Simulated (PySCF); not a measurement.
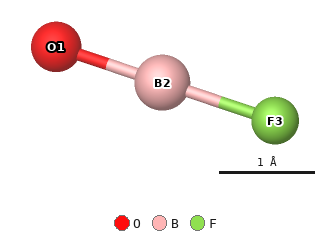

**Figure 1.** The structure as given in the input (ball-and-stick view, seen at an oblique angle; atoms are numbered from 1 in the order of the input). Bond lengths as drawn: B–F 1.28 Å and B–O 1.21 Å.

Run report: BOF, single-point calculation

BOF, multiplicity 3, computed with CCSDT/STO-3G, UHF (PySCF 2.14.0).

The run did not end well. The geometry is that of the parent species in another charge or spin state. The geometry comes from this level: PBE0-D4/def2-TZVP.

The input (job.py):
```python
from pyscf import gto, scf, cc

molecule = gto.M(
    atom='''
O      0.983100    -0.565100     0.479900
B      0.020300    -0.011600     0.009900
F     -1.003400     0.576800    -0.489800
''',
    spin=2,
    basis='sto-3g',
    max_memory=1860,
    verbose=3,
    charge=0,
)

mf = scf.UHF(molecule)
mf.conv_tol = 1e-10
mf.kernel()
if not mf.converged:
    mf = mf.newton().run(mf.mo_coeff, mf.mo_occ)

mycc = cc.CCSDT(mf, frozen=3)
mycc.kernel()
e_tot = mycc.e_tot
print('E = %.10f Eh' % e_tot)
```

Machine: 1 thread of Intel Xeon @ 2.50GHz (Skylake/Cascade Lake), 16 GiB of memory available, shared host.

Command:
```bash
OMP_NUM_THREADS=1 python job.py
```

The program's output:
```
WARN: HOMO 0.230410018330419 >= LUMO -0.47168236504041

converged SCF energy = -195.956278651311  <S^2> = 2.0069265  2S+1 = 3.0046141
_make_eris_incore_UCCSDT

WARN: A large `blksize_v_aaa` is being used, which may cause large memory consumption
      for storing contraction intermediates. If memory is sufficient, consider using
      `pyscf.cc.uccsdt_highm.UCCSDT` instead.

WARN: A large `blksize_v_aab` is being used, which may cause large memory consumption
      for storing contraction intermediates. If memory is sufficient, consider using
      `pyscf.cc.uccsdt_highm.UCCSDT` instead.

UCCSDT not converged
E(UCCSDT) = -196.0854712057897   E_corr = -0.1291925544788538
E_corr(same-spin) = -0.0301999565591551
E_corr(oppo-spin) = -0.0989925979196987
E = -196.0854712058 Eh
```

Outcome:

```json
{"quantity": "outcome", "value": "not converged"}
{"quantity": "total energy", "value": "−196.085471 hartree"}
{"quantity": "SCF energy", "value": "−195.956279 hartree"}
{"quantity": "correlation energy", "value": "−0.129193 hartree"}
{"quantity": "basis functions", "value": "15"}
{"quantity": "T1 diagnostic", "value": "0.046"}
{"quantity": "⟨S²⟩", "value": "2.007"}
{"quantity": "wall time", "value": "6.3 s"}
{"quantity": "peak memory", "value": "0.11 GiB"}
```

Diagnosis:

The run did not converge. Its last values are not results. The record of the run, not the program, notes: large T1 diagnostic.
